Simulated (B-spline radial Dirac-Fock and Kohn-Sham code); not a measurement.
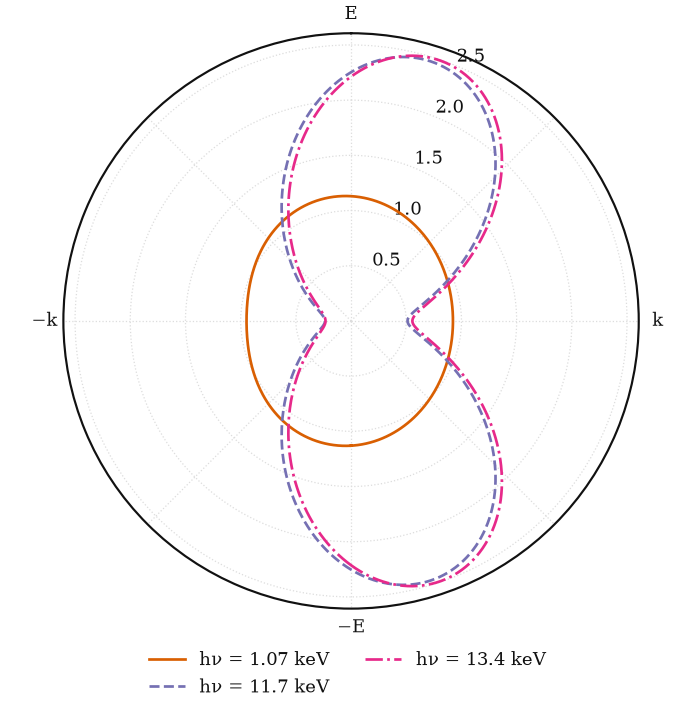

Angular distribution of photoelectrons from N5 (4d5/2) in the plane of the polarisation E (up) and the photon direction k (right), relative to an isotropic one. It refers to neutral mendelevium. Level of theory: a Dirac–Hartree–Slater potential; 1 + βP₂(cos θ) + (δ + γ cos²θ) sin θ cos φ with E1 and E1–E2 terms; calculated with a B-spline radial atomic code. Open shells are averaged over j.

### Is the pattern at 13.4 keV symmetric between forward and backward?

No: 45° forward of E it is 2.8 times the value 45° backward, from the non-dipole terms.
